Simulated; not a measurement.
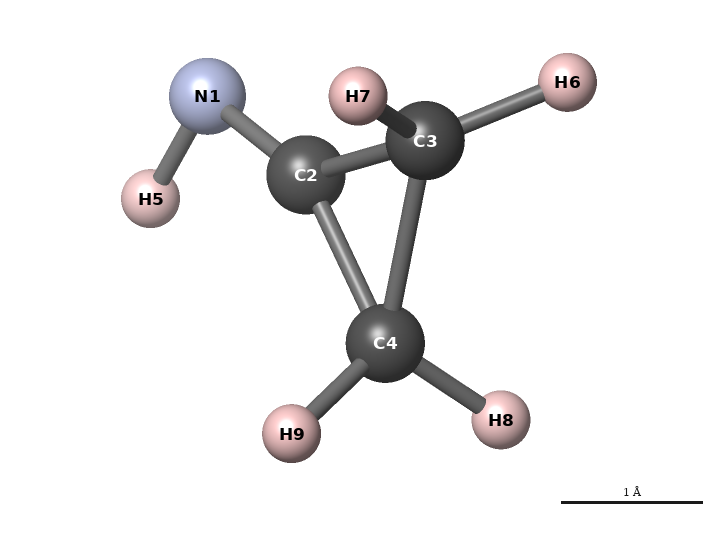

The atoms are numbered. The geometry was computed by an optimisation with PBE-D4/def2-SVP. No frequency run is at hand to confirm it as a minimum.

### How are the neighbours of atom 1 arranged?

N1 has 2 neighbours (C2 at 1.27, H5 at 1.04 Å); the arrangement is bent.

### Which bond is the longest?

C3–C4, 1.556 Å.

### What is the dihedral angle N1–C2–C4–C3?

180° in size, that is anti.

Cost: the calculation behind this (9 atoms in its input) took 5.5 s of wall time on 2 threads of Intel Xeon 6975P-C. The host was shared with other jobs. The program was a development build.
